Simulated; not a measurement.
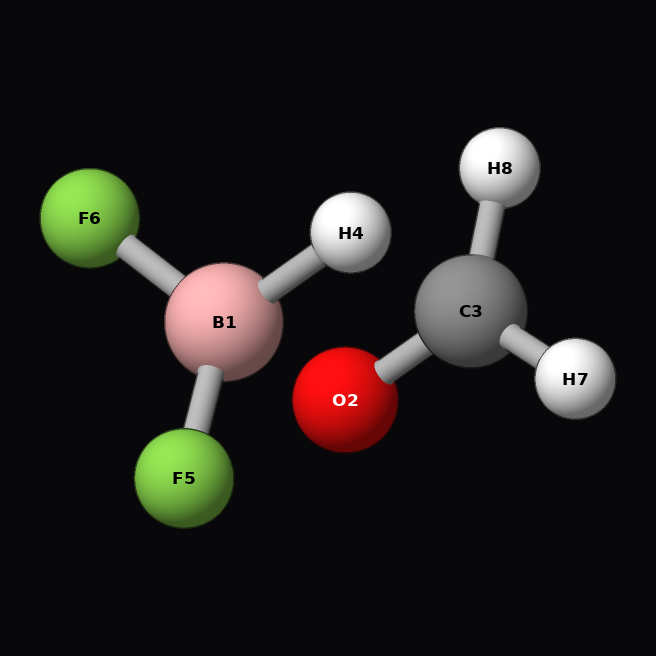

The questions are on Mulliken charges. Computed geometry: PBE0-D4/def2-TZVP saddle-point search. Properties computed with RKS PBE0-D4/def2-TZVP.

List the Mulliken charges.

| atom | value (e) |
| --- | --- |
| B1 | 0.41 |
| O2 | −0.24 |
| C3 | 0.09 |
| H4 | −0.02 |
| F5 | −0.26 |
| F6 | −0.26 |
| H7 | 0.15 |
| H8 | 0.15 |

Mulliken values depend strongly on the basis set and can even reverse the polarity of a bond.

The run behind this (8 atoms in its input) took 35 s of wall time on 4 threads (processor not recorded). The program was a development build.
